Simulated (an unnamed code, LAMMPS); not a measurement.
**What do other settings change for liquid Al at 1100 K (121 atoms)?**

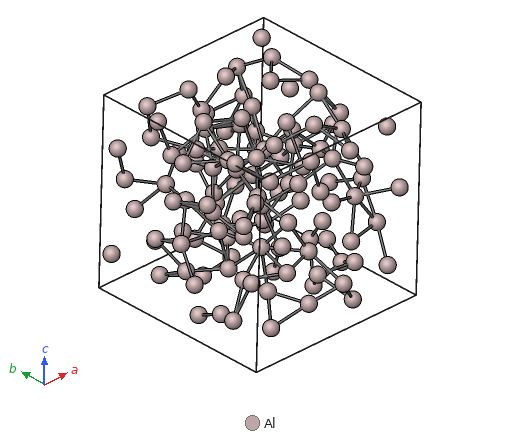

The cell (aluminium light grey). Bonds to atoms that aren't drawn are left out. Some periodic images of atoms are drawn too.

Density of this cell: 2.35 g/cm³. The cell holds 121 atoms: 121 Al. Cell: a = 13.206 Å, b = 13.206 Å, c = 13.206 Å, α = 90.0°, β = 90.0°, γ = 90.0°. 121 atoms (121 Al) placed at random at 2.39 g/cm³, melted at 1400 K for 10 ps at fixed volume with the Finnis-Sinclair Al potential (Mendelev, file Al_mm.eam.fs of the LAMMPS distribution). Snapshot at the end of a hold of 10 ps at 1100 K and zero pressure.

Geometry: as built.

Reference run: Kohn-Sham DFT, PBE, PAW (set soft_2), plane waves (unnamed code), cutoff 420 eV, k-mesh 2×2×2, fermi-dirac smearing of 0.1 eV.

| Property | Result |
| --- | --- |
| r.m.s. force component | 0.8048 eV/Å |
| pressure | 1.804 GPa |
| spacing of highest filled and lowest empty level | 0.0029 eV |
| SCF cycles | 8 |
| time | 5.3 min on 4 threads of Arm Neoverse V1, shared host |

Q: Estimate how much each variant changes the results, and its time and memory.
- cutoff 300 eV
- norm-conserving potentials (544 eV)
- Γ point alone
- support functions low

Each row is set against the plane-wave reference (Kohn-Sham DFT, PBE, PAW (set soft_2), plane waves; r.m.s. force component 0.805 eV/Å). Energies are set beside the reference only for runs with its functional, potentials and electron count. The program adds a Pulay correction for the finite basis to its stress, so pressure follows the cutoff otherwise than in a code without one. Times are for 4 threads of Arm Neoverse V1, shared host. The reference's time includes the DOS and grids, which some other runs skip.

```tsv
run	Δ force, r.m.s. (meV/Å)	share of r.m.s. force (%)	Δ energy (meV/atom)	Δ pressure (GPa)	cycles	time	host memory (GiB)
reference	-	-	-	-	8	5.3 min	6.3
cutoff 300 eV	11.9	1.47	29.5	0.241	8	3.1 min	5.8
norm-conserving potentials (544 eV)	2.16	0.268	-	-0.0135	9	23 min	7.5
Γ point alone	106	13.1	-22.9	-0.198	8	28 s	2.3
support functions low	0.351	0.0436	-0.589	-8.0e-4	9	76 s	2.3
```

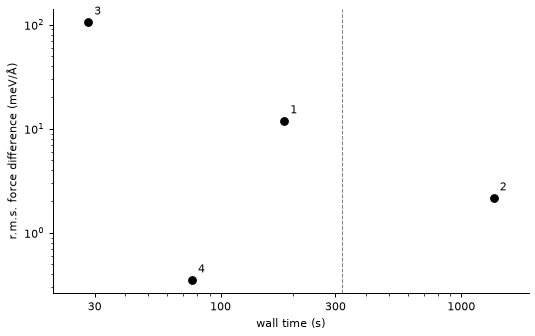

Force difference from the reference against wall time; the dashed line marks the reference's time. Points: 1 cutoff 300 eV; 2 norm-conserving potentials (544 eV); 3 Γ point alone; 4 support functions low.

The change to norm-conserving potentials (544 eV) moves the forces by 2.2 meV/Å r.m.s. (0.27 %). Among numerical settings the force difference runs from 0.35 meV/Å (support functions low) to 106 meV/Å (Γ point alone). Differences between support functions and plane waves include what basis error the plane-wave run still has. The electron count is odd and the run has no spin polarisation.

[Logs are printed without paths, hosts, clocks, repeated set-up lines and the standing remarks that a program may print on its own settings, such as how far it seeks lower states.]

[Hosts, paths, dates, database ids (printed as entryN), source tags and the programs' standing remarks are cut or masked in the printed files.]
